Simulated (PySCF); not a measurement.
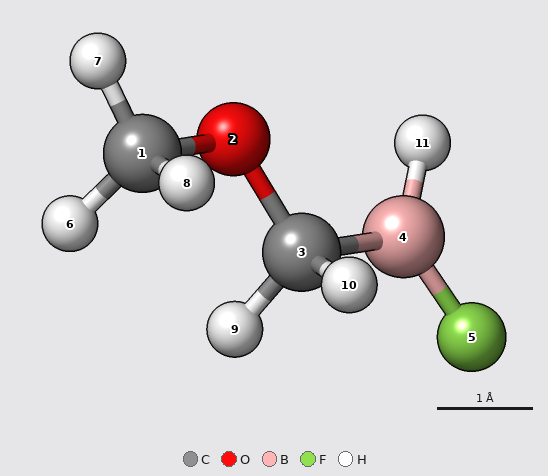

Figure 1. The structure as given in the input (ball-and-stick view, seen at a tilt; atoms are numbered from 1 in the order of the input).

# NMR shielding calculation of C₂H₆BFO

C₂H₆BFO, computed with GIAO PBE0/pcSseg-1 NMR shielding, non-relativistic, gas phase (PySCF 2.14.0).

The geometry comes from this level: GFN2-xTB. Figures and captions count atoms from 1; the log counts them from 0 in places.

### Input
```
{"job": {"kind": "nmr", "xc": "PBE0", "basis": "pcSseg-1"}, "charge": 0, "multiplicity": 1}
C     -1.720643     0.334895     0.214452
O     -0.353676     0.625580     0.355202
C      0.481558    -0.300864    -0.311790
B      2.021829     0.032602    -0.163777
F      2.873143    -0.779885    -0.749332
H     -2.032820     0.374717    -0.837281
H     -2.259726     1.092086     0.779853
H     -1.961392    -0.659137     0.613111
H      0.213306    -0.341338    -1.383219
H      0.285366    -1.319417     0.070139
H      2.458479     0.943432     0.426601
```

The first line tells a small driver script what to run in PySCF; the rest is the geometry in Å.

Machine: 1 CPU thread, shared host.

Launched with:
```bash
OMP_NUM_THREADS=1 python <driver script> task.json out
```

### The program's output
```
coarse grid: 9152 points
cycle   1  E = -279.3135967407  dE =  4.199e-01  |g| = 6.324e-01  |ddm| = 2.671e+00
cycle   2  E = -279.2391771530  dE =  7.442e-02  |g| = 9.343e-01  |ddm| = 1.110e+00
cycle   3  E = -279.3834129162  dE = -1.442e-01  |g| = 5.602e-02  |ddm| = 6.881e-01
cycle   4  E = -279.3839206618  dE = -5.077e-04  |g| = 2.290e-02  |ddm| = 4.503e-02
cycle   5  E = -279.3840374706  dE = -1.168e-04  |g| = 5.106e-03  |ddm| = 1.834e-02
cycle   6  E = -279.3840422215  dE = -4.751e-06  |g| = 1.388e-03  |ddm| = 3.792e-03
final grid: 88672 points
cycle   7  E = -279.4278450725  dE = -3.267e-05  |g| = 1.156e-02  |ddm| = 1.843e-02
cycle   8  E = -279.4278217959  dE =  2.328e-05  |g| = 1.655e-02  |ddm| = 1.484e-02
cycle   9  E = -279.4278684254  dE = -4.663e-05  |g| = 1.165e-03  |ddm| = 9.112e-03
cycle  10  E = -279.4278687368  dE = -3.114e-07  |g| = 1.172e-04  |ddm| = 1.087e-03
cycle  11  E = -279.4278687397  dE = -2.841e-09  |g| = 4.528e-05  |ddm| = 1.301e-04
cycle  12  E = -279.4278687401  dE = -4.452e-10  |g| = 1.289e-05  |ddm| = 4.428e-05
```

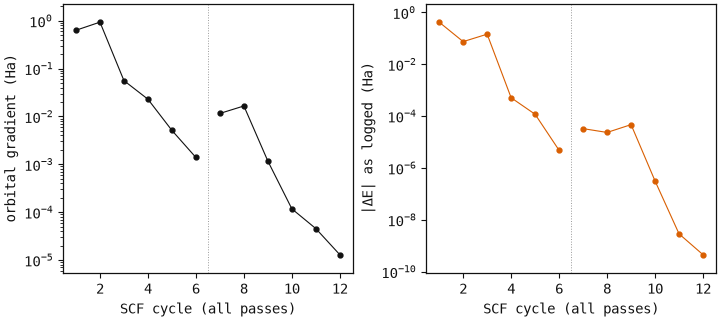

Figure 2. Convergence of the self-consistent field: orbital gradient and size of the energy change against the SCF cycle. The dotted line marks the change from a coarse to the final integration grid. The first 6 cycles use a coarse grid, the final grid takes over at cycle 7, and the field converges after 12 cycles in all.

```
converged SCF energy = -279.4278687401

GIAO shielding tensors (ppm)
atom      isotropic    diamagn.    paramagn.     s11        s22        s33       span
  0 C      122.692     244.874    -122.182     92.779     93.106    182.191     89.412
  1 O      333.145     395.475     -62.330    317.869    321.376    360.190     42.321
  2 C      113.388     251.981    -138.593     86.036     91.939    162.191     76.155
  3 B       42.416     189.797    -147.382    -21.429     61.398     87.279    108.708
  4 F      187.437     464.201    -276.764     -6.327     59.497    509.140    515.467
  5 H       28.507      29.554      -1.046     25.115     26.401     34.006      8.890
  6 H       27.791      28.843      -1.052     24.041     25.522     33.810      9.769
  7 H       28.552      29.685      -1.133     25.210     26.420     34.026      8.816
  8 H       28.452      31.354      -2.902     25.115     27.155     33.088      7.973
  9 H       28.439      31.504      -3.065     25.061     27.188     33.069      8.008
 10 H       25.958      28.594      -2.636     24.018     25.178     28.677      4.659
```

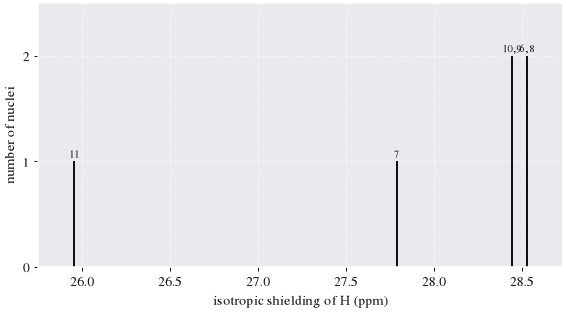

Figure 3. Isotropic shieldings of the hydrogen nuclei in this fixed geometry, labelled by atom number; shielding grows to the right, so chemical shift grows to the left. The least shielded is H11 (26.0 ppm), the most shielded H8 (28.6 ppm).

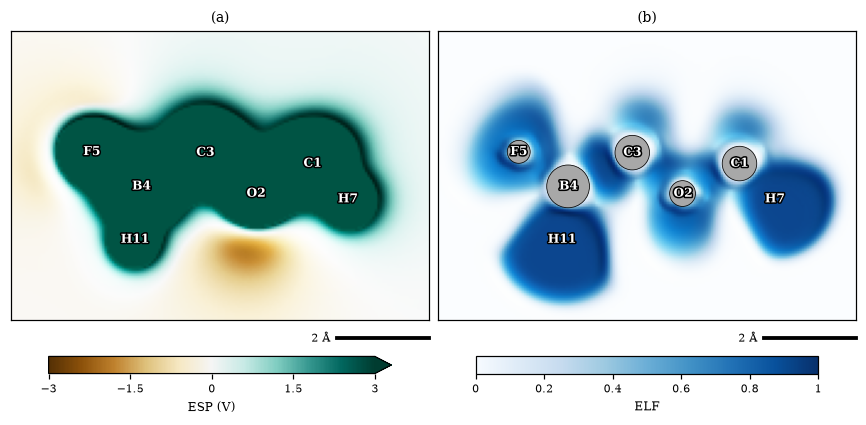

Figure 4. (a) electrostatic potential; (b) electron localisation function on the plane of atoms C3, B4 and F5. Grey discs, where drawn, cover atomic cores. The section cuts through C, O, B, F and H sites. C–B (1.58 Å): the ELF peaks at about 1 between the atoms, which marks a shared electron pair. C–H (1.09 Å): the ELF climbs to about 1 towards the hydrogen, as it does in any bond to H (a covalent bond by its length).

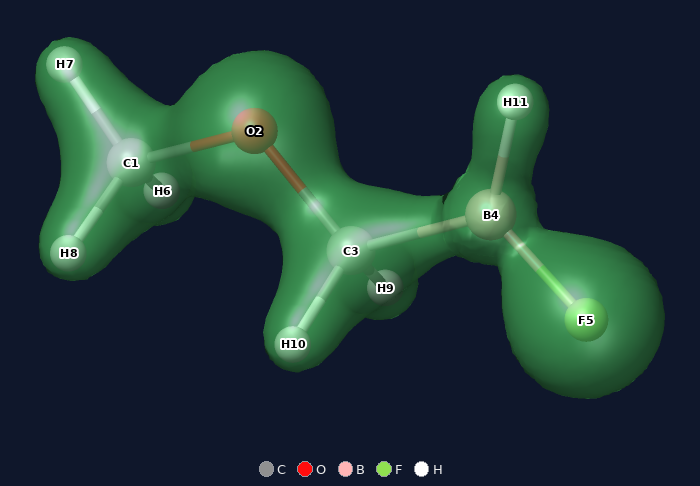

Figure 5. Isosurface of the total electron density at 1 e/Å³ (green), seen at an oblique angle. At this value the surface is in one piece. On the grid the lowest density along these lines, outside the cores, is 1.6 e/Å³ (B–F, 1.31 Å), 1.8 e/Å³ (C–O, 1.40 Å), 1.3 e/Å³ (C–B, 1.58 Å) and 1.9 e/Å³ (C–H, 1.09 Å).

### Results in brief

```json
{"quantity": "outcome", "value": "converged"}
{"quantity": "total energy", "value": "−279.427869 hartree"}
{"quantity": "HOMO", "value": "−7.48 eV"}
{"quantity": "LUMO", "value": "−0.62 eV"}
{"quantity": "dipole moment", "value": "1.61 D"}
{"quantity": "isotropic shielding, C", "value": "113.4 to 122.7 ppm"}
{"quantity": "isotropic shielding, O", "value": "333.1 ppm"}
{"quantity": "isotropic shielding, B", "value": "42.4 ppm"}
{"quantity": "isotropic shielding, F", "value": "187.4 ppm"}
{"quantity": "isotropic shielding, H", "value": "26.0 to 28.6 ppm"}
{"quantity": "wall time", "value": "8.5 s"}
{"quantity": "peak memory", "value": "0.52 GiB"}
```

Hardware used: one thread of Arm Neoverse V2. The machine was shared with other jobs.
